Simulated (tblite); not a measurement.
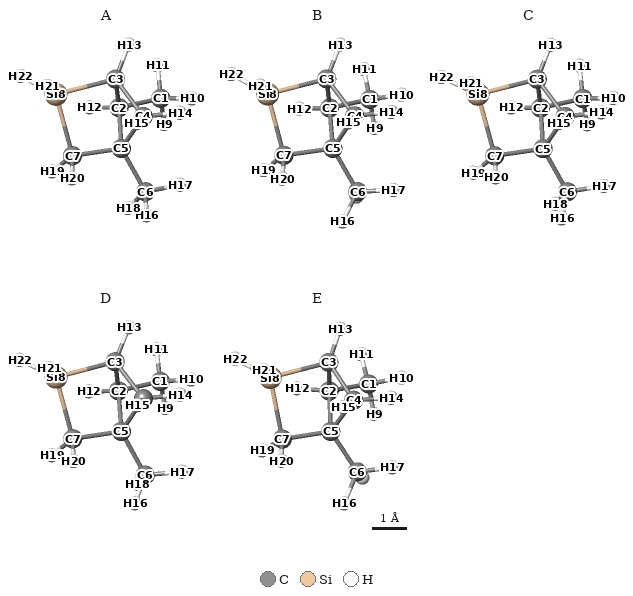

5 geometries from one relaxation of C$_{7}$H$_{14}$Si, in shuffled order. Style: ball-and-stick. Shown from a free direction.

Method: GFN2-xTB geometry optimisation, gas phase (tblite). 

**Order the frames from highest to lowest energy.**

E, B, D, C, A. They are steps 0, 17, 36, 43, 78, at +14.9 kcal/mol, +1.80 kcal/mol, +0.91 kcal/mol, +0.49 kcal/mol relative to the last. The largest move after the best rigid fit is that of H18, 0.84 Å. Largest moves by element: H 0.84 Å, C 0.13 Å, Si 0.10 Å. Some distances before and after: C2–C3 1.495 → 1.546 Å, C3–C4 1.495 → 1.539 Å, C3–H13 1.046 → 1.087 Å, C5–C6 1.474 → 1.514 Å. Among the angles between lasting bonds that change: H19–C7–H20 115.9° → 107.1°, C5–C6–H18 116.7° → 110.4°, H14–C4–H15 114.7° → 108.8°. Among other motions, torsion angles change about C5–C6 by about 40°. Over 78 geometry steps the energy falls by 14.9 kcal/mol. The run took 1.1 s on 1 thread of Arm Neoverse N1 (shared host).
